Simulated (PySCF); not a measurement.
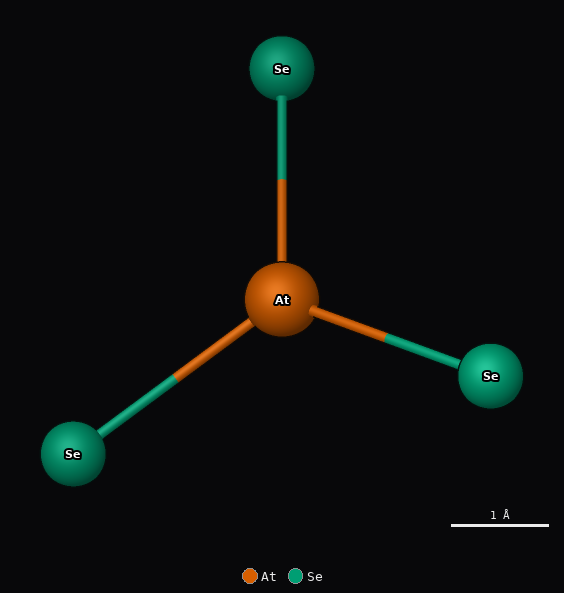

*The input geometry (ball-and-stick view, seen at a tilt).*

Bond lengths as drawn: At–Se 2.71 Å.

# Run report: Se$_{3}$At (charge −1), frequency calculation

The run: frequency calculation of Se$_{3}$At, charge −1. Method and program: RKS-based PBE, At def2-SVPD with ECP60, Se def2-SVPD; non-relativistic Hamiltonian with a scalar-relativistic core potential; density fitting (PySCF 2.14.0).

Input file:
```python
from pyscf import gto, scf, dft
mol = gto.M(atom='''
At    -0.000000    -0.000000     0.000000
Se     2.705775    -0.000000     0.000000
Se    -1.352887     2.343270     0.000000
Se    -1.352887    -2.343270     0.000000''',
    basis={'At': 'def2-SVPD', 'Se': 'def2-SVPD'},
    ecp={'At': 'def2-SVPD'},
    charge=-1, spin=0)
mf = dft.RKS(mol, xc='PBE')
mf.grids.atom_grid = (75, 302)
aux = {'At': 'def2-universal-JKFIT', 'Se': 'def2-universal-JKFIT'}
mf = mf.density_fit(auxbasis=aux)
mf.conv_tol = 1e-09
mf.diis_space = 10
mf.max_cycle = 60
mf.verbose = 4
mf.kernel()
```

The script is an equivalent of the set-up of the self-consistent field. The run itself was carried out by a driver, which started from the orbitals of the step before it where there was one and computed the further properties.

Hardware: 2 threads of Intel Xeon (Granite Rapids), 16 GiB of memory available, shared host.

Launched with:
```bash
OMP_NUM_THREADS=2 python axn.py task.json out
```

Output:
```
init E= -7465.28556503554
  HOMO = -0.0620693050041133  LUMO = -0.0525450175633905  gap/eV = 0.25917
cycle= 1 E= -7465.28556502385  delta_E= 1.17e-08  |g|= 0.000157  |ddm|= 0.000269
  HOMO = -0.062069237373057  LUMO = -0.0525450563575489  gap/eV = 0.25917
cycle= 2 E= -7465.28556263347  delta_E= 2.39e-06  |g|= 0.00225  |ddm|= 0.00386
  HOMO = -0.0620693437607467  LUMO = -0.0525450987783286  gap/eV = 0.25917
cycle= 3 E= -7465.28556503558  delta_E= -2.4e-06  |g|= 3.09e-06  |ddm|= 0.0036
  HOMO = -0.062069343036324  LUMO = -0.0525450768900427  gap/eV = 0.25917
cycle= 4 E= -7465.28556503557  delta_E= 5.46e-12  |g|= 3.84e-06  |ddm|= 1.01e-05
  HOMO = -0.0620693211668368  LUMO = -0.0525450168159253  gap/eV = 0.25917
Extra cycle  E= -7465.2855650342  delta_E= 1.37e-09  |g|= 5.41e-05  |ddm|= 9.29e-05
SCF not converged.
init E= -7465.28556503554
  HOMO = -0.0620693050041133  LUMO = -0.0525450175633905  gap/eV = 0.25917
cycle= 1 E= -7465.28556502385  delta_E= 1.17e-08  |g|= 0.000157  |ddm|= 0.000269
  HOMO = -0.062069237373012  LUMO = -0.0525450563575595  gap/eV = 0.25917
cycle= 2 E= -7465.28556263346  delta_E= 2.39e-06  |g|= 0.00225  |ddm|= 0.00386
  HOMO = -0.0620693206706627  LUMO = -0.0525450930402436  gap/eV = 0.25917
cycle= 3 E= -7465.28556451601  delta_E= -1.88e-06  |g|= 0.00104  |ddm|= 0.00193
  HOMO = -0.0620693390559416  LUMO = -0.0525450929257393  gap/eV = 0.25917
cycle= 4 E= -7465.28556494179  delta_E= -4.26e-07  |g|= 0.000444  |ddm|= 0.000964
  HOMO = -0.0620693408737135  LUMO = -0.0525450788997362  gap/eV = 0.25917
cycle= 5 E= -7465.2855650258  delta_E= -8.4e-08  |g|= 0.000143  |ddm|= 0.000482
  HOMO = -0.0620693337342225  LUMO = -0.0525450580137934  gap/eV = 0.25917
cycle= 6 E= -7465.28556503078  delta_E= -4.98e-09  |g|= 0.000101  |ddm|= 0.000387
  HOMO = -0.0620693284684091  LUMO = -0.0525450469727834  gap/eV = 0.25917
cycle= 7 E= -7465.28556502926  delta_E= 1.52e-09  |g|= 0.000115  |ddm|= 0.000282
  HOMO = -0.0620693216760799  LUMO = -0.0525450472215137  gap/eV = 0.25917
cycle= 8 E= -7465.28556498893  delta_E= 4.03e-08  |g|= 0.000313  |ddm|= 0.000659
  HOMO = -0.0620693221940187  LUMO = -0.052545052515205  gap/eV = 0.25917
cycle= 9 E= -7465.28556499771  delta_E= -8.78e-09  |g|= 0.000282  |ddm|= 0.000132
  HOMO = -0.0620693243146551  LUMO = -0.0525450524631149  gap/eV = 0.25917
cycle= 10 E= -7465.28556502911  delta_E= -3.14e-08  |g|= 0.000117  |ddm|= 0.000494
  HOMO = -0.0620693268598609  LUMO = -0.0525450521224307  gap/eV = 0.25917
cycle= 11 E= -7465.28556502967  delta_E= -5.62e-10  |g|= 0.000112  |ddm|= 0.000361
  HOMO = -0.0620693286333501  LUMO = -0.0525450589153027  gap/eV = 0.25917
cycle= 12 E= -7465.28556503431  delta_E= -4.64e-09  |g|= 5.24e-05  |ddm|= 0.000251
  HOMO = -0.0620693306806153  LUMO = -0.0525450567592424  gap/eV = 0.25917
cycle= 13 E= -7465.2855650187  delta_E= 1.56e-08  |g|= 0.000188  |ddm|= 0.000271
  HOMO = -0.062069332158651  LUMO = -0.0525450529859988  gap/eV = 0.25917
cycle= 14 E= -7465.2855650248  delta_E= -6.1e-09  |g|= 0.000151  |ddm|= 0.000544
  HOMO = -0.0620693287836976  LUMO = -0.0525450545438182  gap/eV = 0.25917
cycle= 15 E= -7465.28556502189  delta_E= 2.91e-09  |g|= 0.00017  |ddm|= 0.000482
  HOMO = -0.0620693282525597  LUMO = -0.0525450545823474  gap/eV = 0.25917
cycle= 16 E= -7465.28556502125  delta_E= 6.44e-10  |g|= 0.000174  |ddm|= 0.000385
  HOMO = -0.062069326665264  LUMO = -0.0525450547564863  gap/eV = 0.25917
cycle= 17 E= -7465.2855650258  delta_E= -4.55e-09  |g|= 0.000143  |ddm|= 0.000393
  HOMO = -0.0620693262757923  LUMO = -0.0525450541262922  gap/eV = 0.25917
cycle= 18 E= -7465.28556502292  delta_E= 2.88e-09  |g|= 0.000163  |ddm|= 0.000434
  HOMO = -0.0620693265081193  LUMO = -0.0525450560063781  gap/eV = 0.25917
cycle= 19 E= -7465.28556503206  delta_E= -9.13e-09  |g|= 8.61e-05  |ddm|= 0.000382
  HOMO = -0.0620693285123361  LUMO = -0.052545054534821  gap/eV = 0.25917
cycle= 20 E= -7465.28556503067  delta_E= 1.38e-09  |g|= 0.000102  |ddm|= 0.000245
SCF not converged.
init E= -7465.28556503067
  HOMO = -0.0620692851023179  LUMO = 0.0474549476461945  gap/eV = 2.98031
cycle= 1 E= -7465.2855649662  delta_E= 6.45e-08  |g|= 0.000418  |ddm|= 0.000726
  HOMO = -0.062068688078057  LUMO = 0.0474549869781598  gap/eV = 2.98029
cycle= 2 E= -7465.28556401924  delta_E= 9.47e-07  |g|= 0.00161  |ddm|= 0.00278
  HOMO = -0.0620693274926652  LUMO = 0.0474549415264889  gap/eV = 2.98031
cycle= 3 E= -7465.28556468423  delta_E= -6.65e-07  |g|= 0.000858  |ddm|= 0.00106
  HOMO = -0.0620693287008254  LUMO = 0.0474549428736424  gap/eV = 2.98031
cycle= 4 E= -7465.28556488507  delta_E= -2.01e-07  |g|= 0.000545  |ddm|= 0.000481
  HOMO = -0.0620693292077505  LUMO = 0.047454946141201  gap/eV = 2.98031
cycle= 5 E= -7465.28556496154  delta_E= -7.65e-08  |g|= 0.000376  |ddm|= 0.000273
  HOMO = -0.0620693284332733  LUMO = 0.0474549460579397  gap/eV = 2.98031
cycle= 6 E= -7465.28556499615  delta_E= -3.46e-08  |g|= 0.000272  |ddm|= 0.000176
  HOMO = -0.0620693284973295  LUMO = 0.0474549468326799  gap/eV = 2.98031
cycle= 7 E= -7465.28556501393  delta_E= -1.78e-08  |g|= 0.0002  |ddm|= 0.000126
  HOMO = -0.0620693263355185  LUMO = 0.0474549424655351  gap/eV = 2.98031
cycle= 8 E= -7465.2855650231  delta_E= -9.16e-09  |g|= 0.000151  |ddm|= 9e-05
  HOMO = -0.0620693289021839  LUMO = 0.0474549447370549  gap/eV = 2.98031
cycle= 9 E= -7465.28556502831  delta_E= -5.22e-09  |g|= 0.000115  |ddm|= 6.91e-05
  HOMO = -0.0620693228201102  LUMO = 0.0474549395385466  gap/eV = 2.98031
cycle= 10 E= -7465.28556503131  delta_E= -3e-09  |g|= 8.78e-05  |ddm|= 5.36e-05
  HOMO = -0.0620693367352888  LUMO = 0.0474549531794253  gap/eV = 2.98031
cycle= 11 E= -7465.28556503303  delta_E= -1.72e-09  |g|= 6.8e-05  |ddm|= 4.05e-05
  HOMO = -0.0620693259810392  LUMO = 0.0474549437141008  gap/eV = 2.98031
cycle= 12 E= -7465.28556503405  delta_E= -1.02e-09  |g|= 5.24e-05  |ddm|= 3.2e-05
  HOMO = -0.0620693294226107  LUMO = 0.047454944281391  gap/eV = 2.98031
cycle= 13 E= -7465.28556503465  delta_E= -5.97e-10  |g|= 4.11e-05  |ddm|= 2.39e-05
  HOMO = -0.062069328697832  LUMO = 0.0474549453029525  gap/eV = 2.98031
cycle= 14 E= -7465.285565035  delta_E= -3.55e-10  |g|= 3.26e-05  |ddm|= 1.83e-05
  HOMO = -0.0620693296964083  LUMO = 0.0474549444195418  gap/eV = 2.98031
cycle= 15 E= -7465.28556503524  delta_E= -2.38e-10  |g|= 2.58e-05  |ddm|= 1.44e-05
  HOMO = -0.06206932897918  LUMO = 0.047454945827738  gap/eV = 2.98031
cycle= 16 E= -7465.28556503536  delta_E= -1.18e-10  |g|= 2.06e-05  |ddm|= 1.12e-05
  HOMO = -0.0620693291198258  LUMO = 0.0474549449125945  gap/eV = 2.98031
cycle= 17 E= -7465.28556503545  delta_E= -8.91e-11  |g|= 1.62e-05  |ddm|= 9.14e-06
  HOMO = -0.062069328565019  LUMO = 0.0474549458386448  gap/eV = 2.98031
cycle= 18 E= -7465.28556503551  delta_E= -6e-11  |g|= 1.28e-05  |ddm|= 7.17e-06
  HOMO = -0.0620693289329123  LUMO = 0.0474549453281412  gap/eV = 2.98031
cycle= 19 E= -7465.28556503553  delta_E= -2.36e-11  |g|= 1.01e-05  |ddm|= 5.72e-06
  HOMO = -0.0620693290060592  LUMO = 0.0474549450179538  gap/eV = 2.98031
cycle= 20 E= -7465.28556503557  delta_E= -3.27e-11  |g|= 7.95e-06  |ddm|= 4.5e-06
  HOMO = -0.0620693290580271  LUMO = -0.052545054058282  gap/eV = 0.25917
Extra cycle  E= -7465.28556502863  delta_E= 6.94e-09  |g|= 0.000121  |ddm|= 0.00021
SCF not converged.
  HOMO = -0.0620692642700827  LUMO = -0.052545021963101  gap/eV = 0.25917
macro= 0  E= -7465.28556503559  delta_E= -6.95945e-09  |g|= 0.000120597  1 KF 4 JK
macro= 1  E= -7465.28556503559  delta_E= 0  |g|= 1.89309e-06  1 KF 2 JK
macro X = 2  E=-7465.28556503559  |g|= 1.89309e-06  total 3 KF 9 JK
converged SCF energy = -7465.28556503559
```

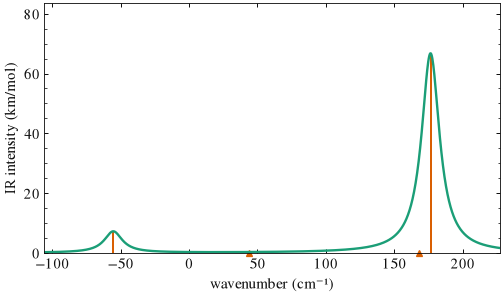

*Harmonic infrared spectrum, unscaled: sticks (degenerate modes added up, dark ones marked on the axis) with a Lorentzian envelope of 16 cm⁻¹ full width, scaled to the tallest stick; imaginary modes are drawn at negative wavenumbers.*

6 modes from 55i to 177 cm⁻¹, 1 imaginary beyond 8i (55i cm⁻¹): not a clean minimum; so soft a mode can be a shallow saddle, an incomplete relaxation or noise of the force constants. The strongest line is at 177 cm⁻¹ (67 km/mol). All modes, in cm⁻¹ (km/mol): 55i (7.1), 44 (0.0), 44 (0.0), 168 (0.0), 177 (33), 177 (33).

Summary:

- outcome: converged
- total energy: −7465.285565 hartree
- HOMO: −1.69 eV
- LUMO: −1.43 eV
- zero-point energy: 0.001387 hartree
- wavenumbers, lowest and highest: 55i and 177 cm⁻¹
- wall time: 76 s (CPU time 2.5 min)
- peak memory: 1.4 GiB
